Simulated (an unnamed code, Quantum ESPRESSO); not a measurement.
# Y(0001), 4 layers: capacitance across a vacuum gap, part 2 of 5

Wanted: the capacitance of Y(0001), 4 layers by the effective screening medium.

Quantum ESPRESSO 7.5; plane-wave DFT, PBEsol, GBRV ultrasoft pseudopotentials; geometry by the unnamed code with PAW datasets.

So far. Step 2 (Geometry from the unnamed code): The relaxation lowers the energy by 2 meV an atom. Held were the atoms numbered 1 and 2; the forces quoted are those on the free ones.

## Step 3: Self-consistent run: charge -0.0346 e

ESM with bc3 puts vacuum below and a metal electrode at the cell's upper end, z = c/2, which holds the counter charge and sets the zero of potential. tot_charge counts missing electrons, so a negative value adds electrons. The energies and forces that the log prints for charged cells are not used here.

Level of this step: plane-wave DFT, PBEsol, GBRV ultrasoft pseudopotentials (Quantum ESPRESSO 7.5).

The input, q0.in:

```
&control
  prefix = 'q0'
  outdir = './out'
  pseudo_dir = './pseudo'
  calculation = 'scf'
  tprnfor = .true.
/
&system
  ibrav = 0
  nat = 4
  ntyp = 1
  ecutwfc = 40
  ecutrho = 200
  occupations = 'smearing'
  smearing = 'mv'
  degauss = 0.02
  assume_isolated = 'esm'
  esm_bc = 'bc3'
  tot_charge = -0.0346
/
&electrons
  conv_thr = 1e-08
  mixing_beta = 0.4
  electron_maxstep = 120
  mixing_mode = 'local-TF'
/
ATOMIC_SPECIES
  Y   88.9058  y_pbesol_v1.4.uspp.F.UPF
CELL_PARAMETERS angstrom
  3.64999999999238 0.00000000000000 0.00000000000000
  1.82499999999619 3.16099272380660 0.00000000000000
  0.00000000000000 0.00000000000000 23.60122500000000
ATOMIC_POSITIONS crystal
  Y   0.666666666667 0.666666666667 -0.117190596783
  Y   0.000000000000 0.000000000000 0.004289326417
  Y   0.666666666667 0.666666666667 0.126878134243
  Y   -0.000000000000 0.000000000000 0.244302642874
K_POINTS automatic
  6 6 1 0 0 0
```

Started as:

```console
$ OMP_NUM_THREADS=1 mpirun -n 4 pw.x -nk 2 -in q0.in > q0.out
```

Log:

```text
Program PWSCF v.7.5 starts
[citation notice left out]

     Parallel version (MPI & OpenMP), running on       4 processor cores
     Number of MPI processes:                 4
     Threads/MPI process:                     1

     MPI processes distributed on     1 nodes
[...]
Current dimensions of program PWSCF are:
     Max number of different atomic species (ntypx) = 10
     Max number of k-points (npk) =  40000
     Max angular momentum in pseudopotentials (lmaxx) =  4
     Message from routine setup:
     using ibrav=0 with symmetry is DISCOURAGED, use correct ibrav instead

     K-points division:     npool     =       2
     R & G space division:  proc/nbgrp/npool/nimage =       2
     Subspace diagonalization in iterative solution of the eigenvalue problem:
     a serial algorithm will be used

     Parallelization info
     --------------------
     sticks:   dense  smooth     PW     G-vecs:    dense   smooth      PW
     Min         324     258     81                43846    31325    5270
     Max         325     259     82                43871    31326    5275
     Sum         649     517    163                87717    62651   10545

     Using Slab Decomposition

     bravais-lattice index     =            0
     lattice parameter (alat)  =       6.8975  a.u.
     unit-cell volume          =    1837.5853 (a.u.)^3
     number of atoms/cell      =            4
     number of atomic types    =            1
     number of electrons       =        44.03
     number of Kohn-Sham states=           26
     kinetic-energy cutoff     =      40.0000  Ry
     charge density cutoff     =     200.0000  Ry
     scf convergence threshold =      1.0E-08
     mixing beta               =       0.4000
     number of iterations used =            8  local-TF  mixing
     Exchange-correlation= SLA  PW   PSX  PSC
                           (   1   4  10   8   0   0   0)

     Effective Screening Medium Method
     =================================
     Boundary Conditions: Vacuum-Slab-Metal
     total charge in unit cell        =  -0.0346
     grid points for fit at edges     =        4

     celldm(1)=   6.897500  celldm(2)=   0.000000  celldm(3)=   0.000000
     celldm(4)=   0.000000  celldm(5)=   0.000000  celldm(6)=   0.000000

     crystal axes: (cart. coord. in units of alat)
               a(1) = (   1.000000   0.000000   0.000000 )
               a(2) = (   0.500000   0.866025   0.000000 )
               a(3) = (   0.000000   0.000000   6.466089 )

     reciprocal axes: (cart. coord. in units 2 pi/alat)
               b(1) = (  1.000000 -0.577350  0.000000 )
               b(2) = (  0.000000  1.154701  0.000000 )
               b(3) = (  0.000000  0.000000  0.154653 )

     PseudoPot. # 1 for Y  read from file:
     ./pseudo/y_pbesol_v1.4.uspp.F.UPF
     Pseudo is Ultrasoft + core correction, Zval = 11.0
     Generated by new atomic code, or converted to UPF format
     Using radial grid of  885 points,  6 beta functions with:
                l(1) =   0
                l(2) =   0
                l(3) =   1
                l(4) =   1
                l(5) =   2
                l(6) =   2
     Q(r) pseudized with  8 coefficients,  rinner =    1.200   1.200   1.200
                                                       1.200   1.200

     atomic species   valence    mass     pseudopotential
     Y                11.00    88.90580     Y ( 1.00)

      6 Sym. Ops. (no inversion) found

   Cartesian axes

     site n.     atom                  positions (alat units)
         1        Y      tau(   1) = (   1.0000000   0.5773503  -0.7577648  )
         2        Y      tau(   2) = (   0.0000000   0.0000000   0.0277352  )
         3        Y      tau(   3) = (   1.0000000   0.5773503   0.8204053  )
         4        Y      tau(   4) = (   0.0000000   0.0000000   1.5796826  )

     number of k points=     7  Marzari-Vanderbilt smearing, width (Ry)=  0.0200
                       cart. coord. in units 2pi/alat
        k(    1) = (   0.0000000   0.0000000   0.0000000), wk =   0.0555556
        k(    2) = (   0.0000000   0.1924501   0.0000000), wk =   0.3333333
        k(    3) = (   0.0000000   0.3849002   0.0000000), wk =   0.3333333
        k(    4) = (   0.0000000  -0.5773503   0.0000000), wk =   0.1666667
        k(    5) = (   0.1666667   0.2886751   0.0000000), wk =   0.3333333
        k(    6) = (   0.1666667  -0.6735753   0.0000000), wk =   0.6666667
        k(    7) = (   0.3333333  -0.5773503   0.0000000), wk =   0.1111111

     Dense  grid:    87717 G-vectors     FFT dimensions: (  32,  32, 216)

     Smooth grid:    62651 G-vectors     FFT dimensions: (  27,  27, 180)

     Initial potential from superposition of free atoms

     starting charge      43.9835, renormalised to      44.0346

     negative rho (up, down):  2.925E-04 0.000E+00
     Starting wfcs are   52 randomized atomic wfcs

     Self-consistent Calculation

     iteration #  1     ecut=    40.00 Ry     beta= 0.40
     Davidson diagonalization with overlap
     ethr =  1.00E-02,  avg # of iterations =  1.0

     negative rho (up, down):  1.479E-03 0.000E+00

     total energy              =    -370.40251179 Ry
     estimated scf accuracy    <      12.01082643 Ry

     iteration #  2     ecut=    40.00 Ry     beta= 0.40
[...]
negative rho (up, down):  2.186E-07 0.000E+00

[...]
total energy              =    -370.47455184 Ry
     estimated scf accuracy    <       1.79612212 Ry

     iteration #  3     ecut=    40.00 Ry     beta= 0.40
[...]
total energy              =    -370.36924531 Ry
     estimated scf accuracy    <       1.04569037 Ry

     iteration #  4     ecut=    40.00 Ry     beta= 0.40
[...]
total energy              =    -370.41690941 Ry
     estimated scf accuracy    <       0.89596202 Ry

     iteration #  5     ecut=    40.00 Ry     beta= 0.40
[...]
total energy              =    -370.37865072 Ry
     estimated scf accuracy    <       0.99634697 Ry

     iteration #  6     ecut=    40.00 Ry     beta= 0.40
[...]
negative rho (up, down):  5.225E-05 0.000E+00

[...]
total energy              =    -370.26972040 Ry
     estimated scf accuracy    <       1.91815478 Ry

     iteration #  7     ecut=    40.00 Ry     beta= 0.40
[...]
c_bands:  1 eigenvalues not converged
     c_bands:  5 eigenvalues not converged
     c_bands:  3 eigenvalues not converged
[...]
total energy              =    -370.28162448 Ry
     estimated scf accuracy    <      18.02764915 Ry

     iteration #  8     ecut=    40.00 Ry     beta= 0.40
[...]
total energy              =    -370.45259554 Ry
     estimated scf accuracy    <       2.70469935 Ry

     iteration #  9     ecut=    40.00 Ry     beta= 0.40
[...]
negative rho (up, down):  9.400E-08 0.000E+00

[...]
total energy              =    -370.55025817 Ry
     estimated scf accuracy    <       2.04625423 Ry

     iteration # 10     ecut=    40.00 Ry     beta= 0.40
[...]
negative rho (up, down):  5.911E-08 0.000E+00

[...]
total energy              =    -370.56772138 Ry
     estimated scf accuracy    <       5.72471720 Ry

     iteration # 11     ecut=    40.00 Ry     beta= 0.40
[...]
total energy              =    -370.56338256 Ry
     estimated scf accuracy    <       5.65682054 Ry

     iteration # 12     ecut=    40.00 Ry     beta= 0.40
[...]
total energy              =    -370.49241147 Ry
     estimated scf accuracy    <       6.98941958 Ry

[... 48 further iterations ...]
     iteration # 61     ecut=    40.00 Ry     beta= 0.40
[...]
negative rho (up, down):  1.034E-04 0.000E+00

[...]
total energy              =    -370.51509605 Ry
     estimated scf accuracy    <       0.00000003 Ry

     iteration # 62     ecut=    40.00 Ry     beta= 0.40
[...]
negative rho (up, down):  1.033E-04 0.000E+00

[...]
total energy              =    -370.51509532 Ry
     estimated scf accuracy    <       0.00000004 Ry

     iteration # 63     ecut=    40.00 Ry     beta= 0.40
[...]
negative rho (up, down):  1.028E-04 0.000E+00

[...]
total energy              =    -370.51509578 Ry
     estimated scf accuracy    <       0.00000003 Ry

     iteration # 64     ecut=    40.00 Ry     beta= 0.40
[...]
negative rho (up, down):  1.030E-04 0.000E+00

[...]
total energy              =    -370.51509085 Ry
     estimated scf accuracy    <       0.00000003 Ry

     iteration # 65     ecut=    40.00 Ry     beta= 0.40
[...]
negative rho (up, down):  1.034E-04 0.000E+00

[...]
total energy              =    -370.51509004 Ry
     estimated scf accuracy    <       0.00000004 Ry

     iteration # 66     ecut=    40.00 Ry     beta= 0.40
[...]
negative rho (up, down):  1.013E-04 0.000E+00

[...]
total energy              =    -370.51509700 Ry
     estimated scf accuracy    <       0.00000003 Ry

     iteration # 67     ecut=    40.00 Ry     beta= 0.40
[...]
negative rho (up, down):  1.021E-04 0.000E+00

[...]
total energy              =    -370.51509143 Ry
     estimated scf accuracy    <       0.00000006 Ry

     iteration # 68     ecut=    40.00 Ry     beta= 0.40
[...]
negative rho (up, down):  1.045E-04 0.000E+00

[...]
total energy              =    -370.51509236 Ry
     estimated scf accuracy    <       0.00000003 Ry

     iteration # 69     ecut=    40.00 Ry     beta= 0.40
[...]
negative rho (up, down):  1.039E-04 0.000E+00

[...]
total energy              =    -370.51508810 Ry
     estimated scf accuracy    <       0.00000003 Ry

     iteration # 70     ecut=    40.00 Ry     beta= 0.40
[...]
negative rho (up, down):  1.043E-04 0.000E+00

[...]
End of self-consistent calculation

          k = 0.0000 0.0000 0.0000 (  7715 PWs)   bands (ev):

   -44.7735 -44.6785 -44.2071 -44.1078 -24.8679 -24.7851 -24.5597 -24.5597
   -24.4753 -24.4753 -24.3095 -24.0282 -24.0282 -24.0274 -23.9292 -23.9292
    -6.0805  -5.4663  -4.5766  -3.7664  -1.6700  -1.5305  -0.9265  -0.5089
    -0.1181  -0.1069

          k = 0.0000 0.1925 0.0000 (  7784 PWs)   bands (ev):

   -44.7650 -44.6698 -44.1979 -44.0999 -24.8499 -24.7664 -24.6551 -24.5814
   -24.5733 -24.4974 -24.2950 -24.1278 -24.0515 -24.0265 -24.0073 -23.9485
    -5.5250  -4.9301  -4.0625  -3.2518  -1.6471  -1.5040  -1.3679  -0.8107
    -0.7573  -0.5997

          k = 0.0000 0.3849 0.0000 (  7866 PWs)   bands (ev):

   -44.7478 -44.6523 -44.1796 -44.0843 -24.8400 -24.8136 -24.7631 -24.7260
   -24.6244 -24.5412 -24.3246 -24.2733 -24.1372 -24.0973 -24.0401 -23.9871
    -4.2117  -3.7822  -3.1721  -2.6056  -2.0513  -1.8740  -1.6838  -1.3464
    -1.2780  -0.5909

          k = 0.0000-0.5774 0.0000 (  7838 PWs)   bands (ev):

   -44.7391 -44.6435 -44.1703 -44.0764 -24.9255 -24.8485 -24.8020 -24.7158
   -24.6457 -24.5628 -24.3942 -24.3213 -24.1489 -24.1198 -24.0604 -24.0063
    -3.3555  -3.2696  -3.0547  -2.9000  -2.2763  -1.9255  -1.7612  -1.1837
    -1.0456  -0.3751

          k = 0.1667 0.2887 0.0000 (  7835 PWs)   bands (ev):

   -44.7521 -44.6566 -44.1842 -44.0882 -24.8251 -24.7738 -24.7413 -24.6921
   -24.6326 -24.5501 -24.2944 -24.2285 -24.1331 -24.0787 -24.0311 -23.9953
    -4.5546  -4.0262  -3.2437  -2.4694  -1.8623  -1.8277  -1.5669  -1.4722
    -1.3814  -0.5416

          k = 0.1667-0.6736 0.0000 (  7873 PWs)   bands (ev):

   -44.7391 -44.6435 -44.1703 -44.0764 -24.8799 -24.8028 -24.7992 -24.7122
   -24.6952 -24.6139 -24.3537 -24.2881 -24.1812 -24.1366 -24.0557 -24.0426
    -3.2477  -3.0162  -2.6980  -2.3631  -2.1011  -1.8479  -1.7210  -1.4203
    -1.3011  -0.7995

[...]
the Fermi energy is    -1.6762 ev

!    total energy              =    -370.51508217 Ry
     estimated scf accuracy    <          4.1E-10 Ry
     smearing contrib. (-TS)   =      -0.00444634 Ry
     internal energy E=F+TS    =    -370.51063583 Ry

     The total energy is F=E-TS. E is the sum of the following terms:
     one-electron contribution =  -18876.22368351 Ry
     hartree contribution      =    9430.59192661 Ry
     xc contribution           =    -108.45093083 Ry
     ewald contribution        =    9183.57205189 Ry

     convergence has been achieved in  70 iterations

     negative rho (up, down):  1.043E-04 0.000E+00

     Forces acting on atoms (cartesian axes, Ry/au):

     atom    1 type  1   force =     0.00000000    0.00000000    0.01239137
     atom    2 type  1   force =     0.00000000    0.00000000   -0.00661142
     atom    3 type  1   force =     0.00000000    0.00000000   -0.00053199
     atom    4 type  1   force =     0.00000000    0.00000000   -0.00551492

     Total force =     0.015098     Total SCF correction =     0.000108

[...]
=------------------------------------------------------------------------------=
   JOB DONE.
=------------------------------------------------------------------------------=
[...]
```

Read from the output:

```
Fermi energy                                                   : -1.676 eV
slope of the potential below                                   : -0.003049 eV/Å
vacuum line at the lower end of the cell, over the Fermi level : 3.369 eV
slope of the potential above                                   : -0.5410 eV/Å
vacuum line at the upper end of the cell, over the Fermi level : 1.675 eV
```

The potential energy, planar mean oscillates, so the rows of the table below give means over windows of 2.84 Å about each position, cut where the curve ends. Its maxima inside the range that stand out by 2 % of the span (Å: eV): -1.3: 1.07, 1.5: 0.939, 4.4: 0.746, 8.5: 3.11. Its minima: -2.7: -20.2, 0.1: -19.9, 3.0: -19.7, 5.8: -20.2.

Electrostatic potential energy of an electron; zero at the Fermi level. The potential energy, planar mean by z; means over each step:

```
 z (Å)  potential energy, planar mean (eV)
-10.38                                3.37
 -7.54                                3.35
 -4.70                               0.873
 -1.86                               -7.32
  0.98                               -7.17
  3.82                               -7.52
  6.66                               -6.28
  9.50                                2.77
```

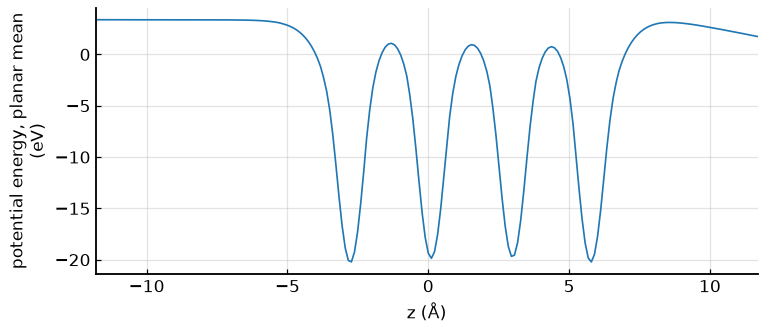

Potential energy, planar mean against z.

Routines nest. By routine:

```
   routine  calls
     PWSCF      1
 electrons      1
   c_bands     70
   cegterg    280
     h_psi   1354
      fftw  42050
  vloc_psi   1354
  sum_band     70
   mix_rho     70
      ffts   6208
      newd     71
    calbec   1650
  v_of_rho     71
add_vuspsi   1354
```

The run needed 70 iterations to bring the estimated error under 1e-08 Ry.

Inside the slab this potential holds the local part of the pseudopotentials, which can be repulsive at the nuclei; only its value in the vacuum has a meaning of its own.

Gauss's law asks for a slope of 180.95 q/A = -0.543 eV/Å in the gap; the run gives -0.541.

## Step 4: Ground state: charge -0.0173 e

The charge is stepped; where the run before has converged, its density is the start.

q1.in, as its differences from the input of step 3:

```diff
@@ -1,3 +1,3 @@
 &control
-  prefix = 'q0'
+  prefix = 'q1'
   outdir = './out'
@@ -18,3 +18,3 @@
   esm_bc = 'bc3'
-  tot_charge = -0.0346
+  tot_charge = -0.0173
 /
@@ -25,2 +25,3 @@
   mixing_mode = 'local-TF'
+  startingpot = 'file'
 /
```

Started as:

```console
$ cp -r out/q0.save out/q1.save
$ OMP_NUM_THREADS=1 mpirun -n 4 pw.x -nk 2 -in q1.in > q1.out
```

Log:

```text
[banner, memory and clock lines left out]
Program PWSCF v.7.5 starts
[...]
Message from routine setup:
[...]
number of electrons       =        44.02
     number of Kohn-Sham states=           26
     kinetic-energy cutoff     =      40.0000  Ry
     charge density cutoff     =     200.0000  Ry
[...]
number of k points=     7  Marzari-Vanderbilt smearing, width (Ry)=  0.0200
[...]
Dense  grid:    87717 G-vectors     FFT dimensions: (  32,  32, 216)
[...]
The initial density is read from file :
[...]
negative rho (up, down):  1.043E-04 0.000E+00
     Starting wfcs are   52 randomized atomic wfcs
[...]
negative rho (up, down):  2.649E-03 0.000E+00
[...]
estimated scf accuracy    <       6.34701443 Ry
[...]
negative rho (up, down):  9.290E-04 0.000E+00
[...]
estimated scf accuracy    <       0.32938430 Ry
[...]
negative rho (up, down):  5.884E-07 0.000E+00
[...]
estimated scf accuracy    <       0.16921466 Ry
[...]
negative rho (up, down):  1.601E-07 0.000E+00
[...]
estimated scf accuracy    <       0.03935363 Ry
[...]
negative rho (up, down):  8.132E-08 0.000E+00
[...]
estimated scf accuracy    <       0.03028817 Ry
[...]
negative rho (up, down):  7.432E-08 0.000E+00
[...]
estimated scf accuracy    <       0.01080835 Ry
[...]
negative rho (up, down):  9.771E-07 0.000E+00
[...]
estimated scf accuracy    <       0.04983325 Ry
[...]
estimated scf accuracy    <       0.04193381 Ry
[...]
estimated scf accuracy    <       0.17084114 Ry
[...]
estimated scf accuracy    <       0.14241805 Ry
[...]
estimated scf accuracy    <       0.37512376 Ry
[...]
negative rho (up, down):  3.643E-08 0.000E+00
[...]
estimated scf accuracy    <       0.40857503 Ry
[...]
negative rho (up, down):  1.100E-04 0.000E+00
[...]
estimated scf accuracy    <       0.00000110 Ry
[...]
negative rho (up, down):  1.080E-04 0.000E+00
[...]
estimated scf accuracy    <       0.00000218 Ry
[...]
negative rho (up, down):  1.191E-04 0.000E+00
[...]
estimated scf accuracy    <       0.00000124 Ry
[...]
negative rho (up, down):  1.268E-04 0.000E+00
[...]
estimated scf accuracy    <       0.00000022 Ry
[...]
negative rho (up, down):  1.268E-04 0.000E+00
[...]
estimated scf accuracy    <       0.00000051 Ry
[...]
negative rho (up, down):  1.262E-04 0.000E+00
[...]
estimated scf accuracy    <       0.00000052 Ry
[...]
negative rho (up, down):  1.260E-04 0.000E+00
[...]
estimated scf accuracy    <       0.00000030 Ry
[...]
negative rho (up, down):  1.259E-04 0.000E+00
[...]
estimated scf accuracy    <       0.00000008 Ry
[...]
negative rho (up, down):  1.254E-04 0.000E+00
[...]
estimated scf accuracy    <       0.00000001 Ry
[...]
negative rho (up, down):  1.255E-04 0.000E+00
[...]
the Fermi energy is    -2.4729 ev
!    total energy              =    -370.51089187 Ry
     estimated scf accuracy    <          6.8E-09 Ry
     smearing contrib. (-TS)   =      -0.00433280 Ry
     internal energy E=F+TS    =    -370.50655907 Ry
[...]
one-electron contribution =  -18873.63190070 Ry
     hartree contribution      =    9428.00118053 Ry
     xc contribution           =    -108.44789080 Ry
     ewald contribution        =    9183.57205189 Ry
     convergence has been achieved in  49 iterations
     negative rho (up, down):  1.255E-04 0.000E+00
[...]
Total force =     0.015228     Total SCF correction =     0.000111
[...]
```

This step gave:

```
Fermi energy                                                   : -2.473 eV
vacuum line at the lower end of the cell, over the Fermi level : 3.362 eV
slope of the potential above                                   : -0.2706 eV/Å
vacuum line at the upper end of the cell, over the Fermi level : 2.473 eV
```

The electrode's potential over the Fermi level goes from 1.675 to 2.473 eV, the far face's from 3.369 to 3.362 eV.

(Continued in part 3 of 5.)

[Logs are printed without paths, hosts, clocks, repeated set-up lines and the standing remarks that a program may print on its own settings, such as how far it seeks lower states.]

[Hosts, paths, dates, database ids (printed as entryN), source tags and the programs' standing remarks are cut or masked in the printed files.]

[Maps of the electrostatic potential energy from the unnamed code leave out the sawtooth potential of an applied field or a dipole correction, so their vacuum need not be flat; planar profiles and work functions include it.]
